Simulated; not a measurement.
## Electronic structure of C2H7NSi2 (SMILES NC#C[SiH2][SiH3]) in real space

Input file:

```
crystal:
  periodic: [false, false, false]
  atoms:
    - { symbol: "N", position_ang: [-0.8868, 3.1692, 0.2381] }
    - { symbol: C, position_ang: [-0.7739, 1.7668, 0.3071] }
    - { symbol: C, position_ang: [-0.6622, 0.5835, 0.3576] }
    - { symbol: Si, position_ang: [-0.307, -1.2554, 0.4451] }
    - { symbol: Si, position_ang: [1.4536, -1.8743, -0.8334] }
    - { symbol: H, position_ang: [-0.8467, 3.7053, 1.121] }
    - { symbol: H, position_ang: [-1.7892, 3.5064, -0.1907] }
    - { symbol: H, position_ang: [-1.5599, -1.9439, -0.061] }
    - { symbol: H, position_ang: [-0.1832, -1.6742, 1.9049] }
    - { symbol: H, position_ang: [0.95543, -2.79349, -1.91907] }
    - { symbol: H, position_ang: [2.47129, -2.54858, -0.04128] }
    - { symbol: H, position_ang: [2.04392, -0.70224, -1.51441] }
basis:
  gaussian: { orbitals: def2-SVP }
hamiltonian:
  xc: revpbe
  dispersion: d4
relax:
  f_tol: 0.015
  max_steps: 40
output:
  orbitals: {}
```

Run with:

```sh
dft run input.yaml --threads 2 --pin off --max-ram 3072MiB --backend cpu --events-out ev --progress --plain --runs-dir out
```

The fields are those of the relaxed geometry.

Method: RKS revPBE-D4/def2-SVP.

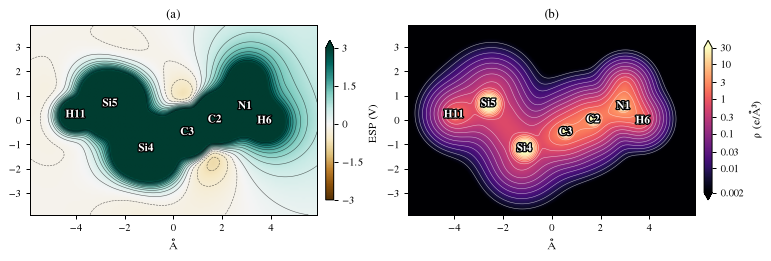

Figure 1. (a) electrostatic potential; (b) total electron density on the plane of atoms C3, Si4 and Si5.

Q: What does the map show?

A: The section cuts through N, C, Si and H sites.
C–C (1.24 Å): the density is about 2.5 e/Å³ at the midpoint.
C–N (1.35 Å): ρ at the midpoint is about 2.3 e/Å³.
C–Si (1.82 Å): the density is about 0.94 e/Å³ at the midpoint.
Si–Si (2.36 Å): ρ at the midpoint is about 0.62 e/Å³.
N–H (1.02 Å): ρ at the midpoint is about 2.7 e/Å³.
In this plane, outside the dense part of the molecule, the potential is most negative (−0.8 V) near C3.

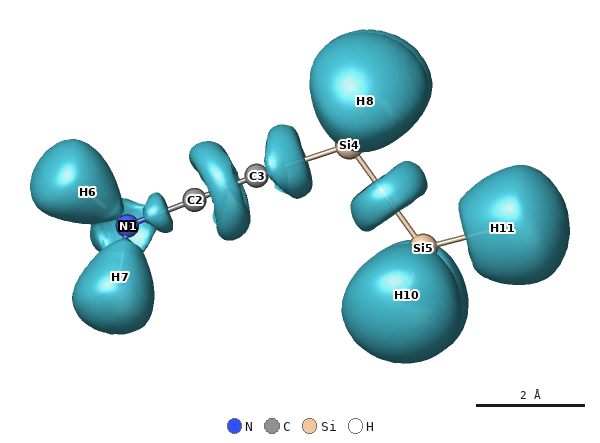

Figure 2. Isosurface of the electron localisation function at 0.8 (cyan), seen at an oblique angle. Only the valence region is drawn (cores and ρ < 0.01 e/Å³ removed).

Q: Describe the localisation domains.

A: At this value the surface marks out one region between bonded C–C atoms (shared pairs), one region between bonded C–Si atoms (shared pairs), one region between bonded Si–Si atoms (shared pairs), five regions around hydrogen nuclei and one joined region spread over several atoms (H, N), in which their bonds and any lone pairs are merged. Profiles from the grid: C–C (1.24 Å): the ELF peaks at about 0.85 between the atoms: a short, multiple covalent bond. C–N (1.35 Å): the ELF peaks at about 0.90 between the atoms; a covalent bond.

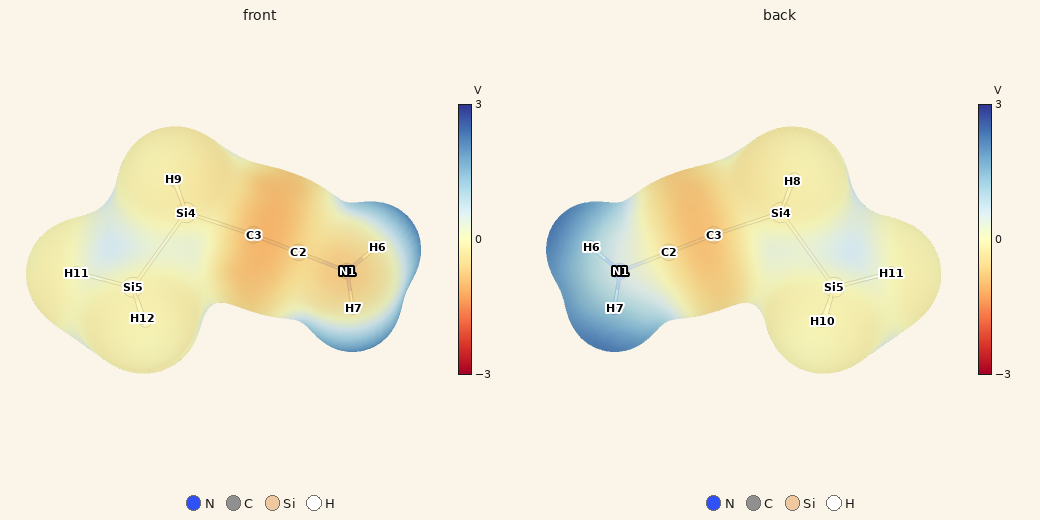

Figure 3. The molecular electrostatic potential painted on the density surface at 0.002 e/bohr³, seen from the front and from behind; red is negative and blue positive.

Q: Describe the electrostatic potential map.

A: The most negative region (about −1.1 V, or −25 kcal/mol for a unit charge) lies over C2 and C3, the most positive (about +2.2 V, or +51 kcal/mol for a unit charge) over H6 and H7.

The revPBE-D4/def2-SVP relaxation behind this (12 atoms in its input) took 82 s of wall time on 2 threads of Arm Neoverse V1, with a peak memory of 0.15 GiB. The host was shared, so the time is rough. The program was a development build.
